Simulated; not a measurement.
**Li: density, localisation and related maps**

```
Li
1.0
     3.43551    0.00000    0.00000
     0.00000    3.43551    0.00000
     0.00000    0.00000    3.43551
Li
2
Direct
  0.00000 0.00000 0.00000
  0.50000 0.50000 0.50000
```

Space group Im-3m; a generated structure, not necessarily the stable one.

The calculation used DFT PBE, scalar-relativistic, plane waves, PAW.

The density is the valence pseudo-density of a PAW calculation; it isn't the true density close to the nuclei.

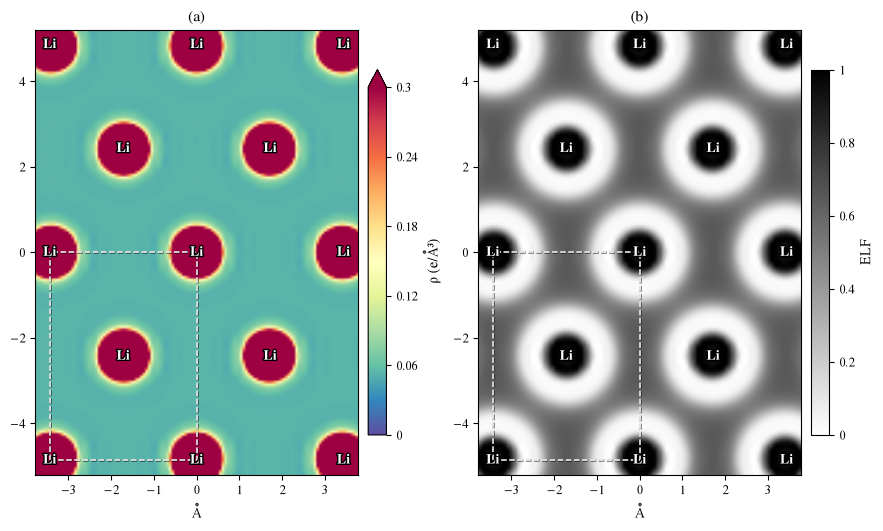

Figure 1. (a) valence pseudo-density; (b) ELF on the (011) plane of the conventional cell.

> Read the bonding off the picture.

The section cuts through Li sites.
Li–Li (2.98 Å): the density is about 0.05 e/Å³ at the midpoint; the ELF reaches about 0.50 near the midpoint.
Between the atoms the lowest density in this plane is 0.05 e/Å³.
The features right at Li lie inside the PAW spheres, where the map follows smoothed inner orbitals and isn't to be read closely.

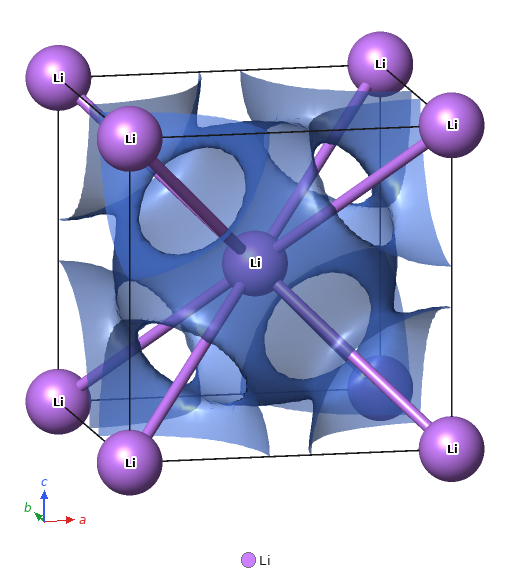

Figure 2. Isosurface of the electron localisation function at 0.6 (blue), seen slightly off an axis. Only the valence region is drawn (cores and ρ < 0.01 e/Å³ removed). Sticks mark near contacts.

> Describe the localisation domains.

The ELF exceeds this value in one network that runs through the whole crystal, counted in one cell of 2 atoms. Regions shared between cells count once. There are no localised bonds or lone pairs at this value.

> Does the calculation give a band gap?

It is metallic or semimetallic at this level of theory: no gap opens.

The PBE cell relaxation behind this (2 atoms in its input) took 3.5 s of wall time on 4 threads of Intel Xeon Platinum 8488C (Sapphire Rapids), with a peak memory of 0.46 GiB. Command: `dft run input.yaml --threads 4 --pin off --max-ram 14336MiB --backend cpu --events-out ev --progress --plain --runs-dir out`. The host was shared, and the program was a development build.
